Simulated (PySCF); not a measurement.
## Electronic structure of C$_{4}$H$_{10}$NOP (SMILES NP1CCOCC1) in real space

```yaml
atoms:
  - { symbol: N, position_ang: [2.3247, -0.3972, -0.9368] }
  - { symbol: P, position_ang: [0.7028, 0.0503, -1.1683] }
  - { symbol: C, position_ang: [-0.2391, -1.2985, -0.2686] }
  - { symbol: C, position_ang: [-1.5947, -0.7599, 0.1861] }
  - { symbol: O, position_ang: [-1.4882, 0.2602, 1.1483] }
  - { symbol: C, position_ang: [-0.8867, 1.4323, 0.6523] }
  - { symbol: C, position_ang: [0.5765, 1.2355, 0.2623] }
  - { symbol: H, position_ang: [2.5106, -0.9519, -0.1072] }
  - { symbol: H, position_ang: [2.7463, -0.8306, -1.7467] }
  - { symbol: H, position_ang: [-0.3928, -2.1484, -0.9381] }
  - { symbol: H, position_ang: [0.3347, -1.6332, 0.6028] }
  - { symbol: H, position_ang: [-2.1765, -1.5505, 0.6695] }
  - { symbol: H, position_ang: [-2.1547, -0.3945, -0.6895] }
  - { symbol: H, position_ang: [-1.4523, 1.8030, -0.2180] }
  - { symbol: H, position_ang: [-0.9722, 2.1623, 1.4624] }
  - { symbol: H, position_ang: [1.0117, 2.1923, -0.0315] }
  - { symbol: H, position_ang: [1.1430, 0.8410, 1.1109] }
```

Geometry: GFN2-xTB.

Level of theory: PySCF 2.14.0, CAM-B3LYP/def2-SVPD, SCF density, gas phase.

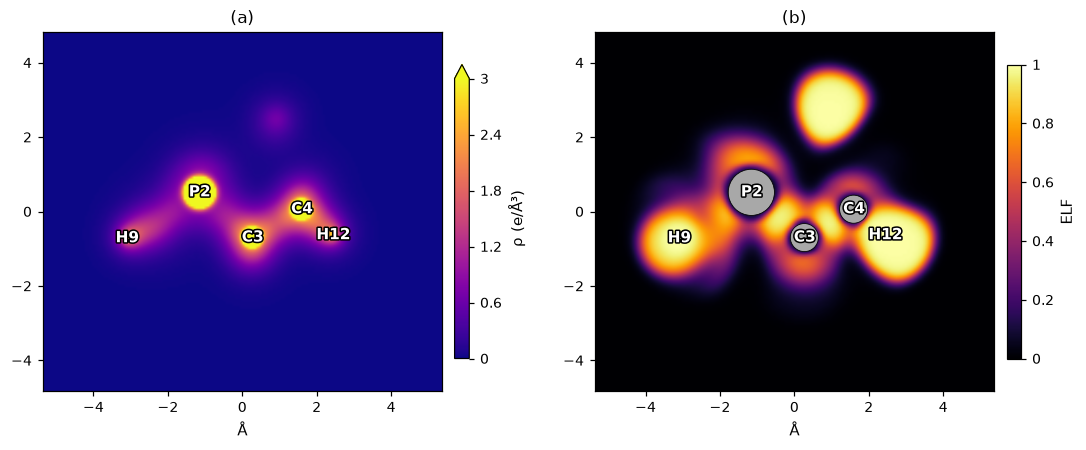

Figure 1. (a) electron density; (b) electron localisation function on the plane of atoms C3, C4 and H12. Grey discs cover the atomic cores in the ELF map.

Q: Read the bonding off the picture.

A:
- Atoms in the plane: P, C and H.
- C–C (1.53 Å): the density is about 1.7 e/Å³ at the midpoint; the ELF peaks at about 0.95 between the atoms (localised, covalent bonding).
- C–P (1.88 Å): ρ is about 1.1 e/Å³ halfway; the ELF peaks at about 0.95 between the atoms, as expected for localised, covalent bonding.
- C–H (1.09 Å): the density is about 2 e/Å³ at the midpoint; the ELF climbs to about 1 towards the hydrogen, as it does in any bond to H (a covalent bond by its length).

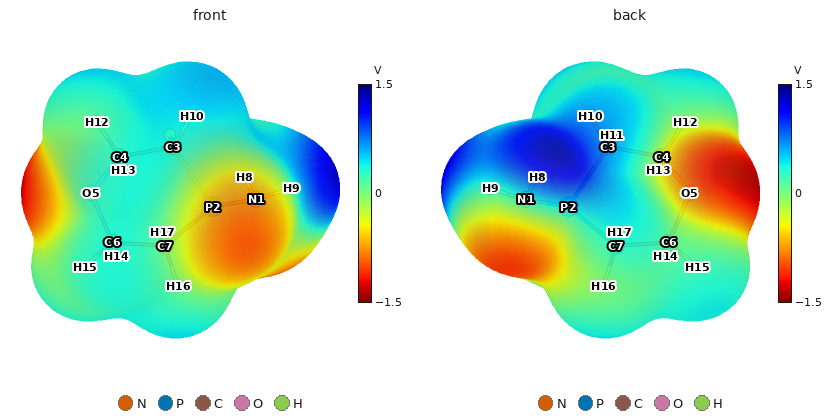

Figure 2. The electrostatic potential painted on the density surface at 0.001 e/bohr³, seen from the front and from behind; the colour scale runs from red (negative) to blue (positive).

Q: Where is the surface potential most negative and most positive?

A: The most negative region (about −1.3 V) lies over O5, the most positive (about +1.3 V) over H8 and H9. O5 is a likely acceptor of a hydrogen bond.

Q: What dipole moment does the calculation give?

A: Its dipole moment is 1.48 D.

Run time: the TDDFT CAM-B3LYP/def2-SVPD run behind this (17 atoms in its input) took 63 s of wall time on one thread of Arm Neoverse V1, with a peak memory of 1.1 GiB. The host was shared, so the time is rough.
